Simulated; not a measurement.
**How basis sets differ on Ge2H6O ((H3Ge)2O)**

Ge2H6O: 9 atoms, total charge 0, spin state singlet. The shape comes from GFN2-xTB, which is rough for such elements, and wasn't checked as a minimum.

```jsonl
{"atom": "Ge", "x (Å)": "1.5338", "y (Å)": "-0.0882", "z (Å)": "0.6688"}
{"atom": "H", "x (Å)": "2.0547", "y (Å)": "-1.0962", "z (Å)": "-0.3158"}
{"atom": "H", "x (Å)": "2.3343", "y (Å)": "1.1759", "z (Å)": "0.6662"}
{"atom": "H", "x (Å)": "1.3965", "y (Å)": "-0.6822", "z (Å)": "2.0397"}
{"atom": "O", "x (Å)": "-0.0555", "y (Å)": "0.4318", "z (Å)": "0.1920"}
{"atom": "Ge", "x (Å)": "-1.5378", "y (Å)": "0.1109", "z (Å)": "-0.6583"}
{"atom": "H", "x (Å)": "-1.2560", "y (Å)": "0.2314", "z (Å)": "-2.1279"}
{"atom": "H", "x (Å)": "-2.0208", "y (Å)": "-1.2678", "z (Å)": "-0.3099"}
{"atom": "H", "x (Å)": "-2.4491", "y (Å)": "1.1843", "z (Å)": "-0.1549"}
```

Each level gives the dipole moment (D). The values are calculated.

| level | kind | program | value (D) | CPU time |
| --- | --- | --- | --- | --- |
| HF/STO-3G | Hartree–Fock | unnamed code | 0.83 | 2.6 s |
| HF/3-21G | Hartree–Fock | unnamed code | 1.12 | 2.7 s |
| HF/cc-pVDZ | Hartree–Fock | unnamed code | 0.88 | 16 s |
| HF/def2-SVP | Hartree–Fock | unnamed code | 0.90 | 13 s |

All-electron rows without a relativistic Hamiltonian named are non-relativistic. The values span 0.83 to 1.12 D. Magnitudes only. Sets without polarisation functions give poor dipoles. CPU times are rough (shared hosts).

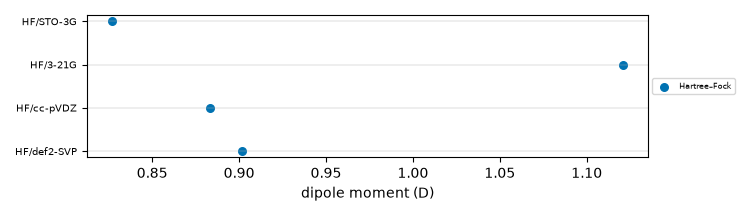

The values of the table, level by level.

Hardware used for the timed runs behind this: one thread of Intel Xeon at 2.7 GHz. The machines were shared with other jobs. The program was a development build.
